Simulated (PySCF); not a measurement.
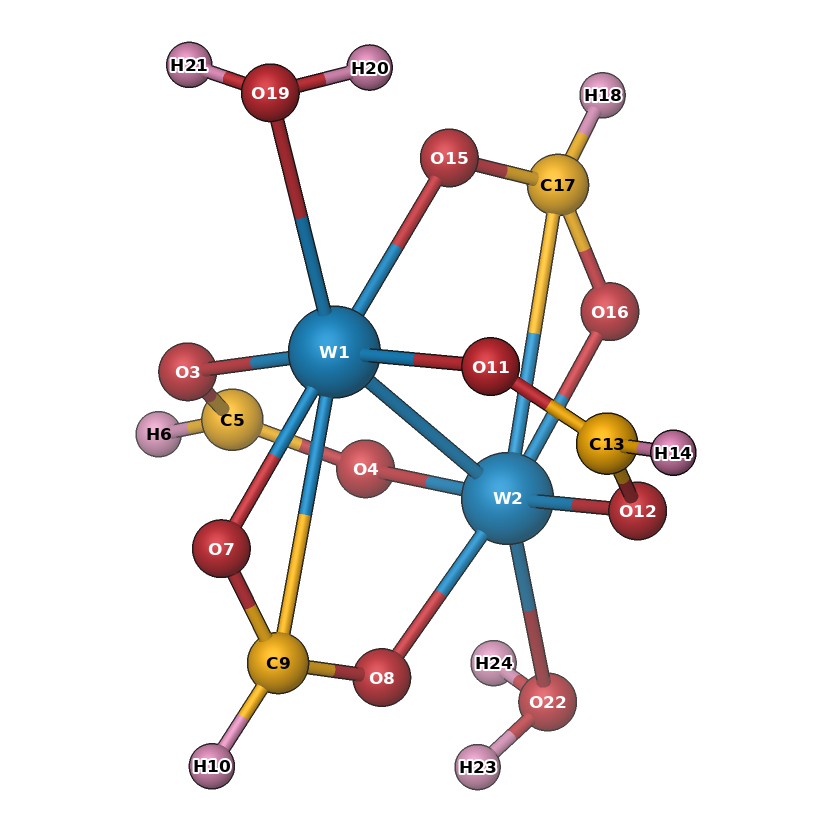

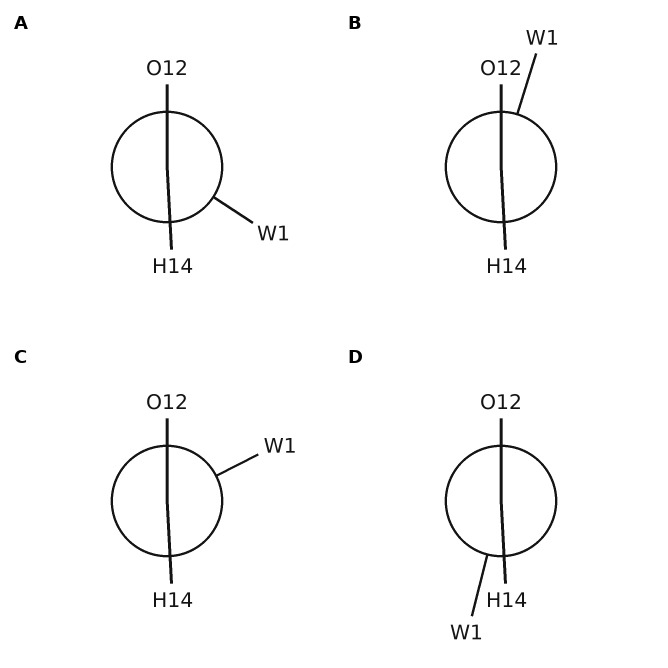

Distant atoms are faded towards the background colour. Bonds that would overlap in a projection are set slightly apart. The species is neutral and a spin singlet. Geometry: a frame of a GFN2-xTB molecular-dynamics simulation, not a minimum.

**Which Newman projection shows the view along C13–O11, with C13 in front?**

B. The torsion angle O12–C13–O11–W1 is 3°, synperiplanar (eclipsed).

The run behind this (24 atoms in its input) took 92 s of wall time on one thread of Intel Xeon Platinum 8259CL, with a peak memory of 0.65 GiB. The host was shared, so the time is rough.
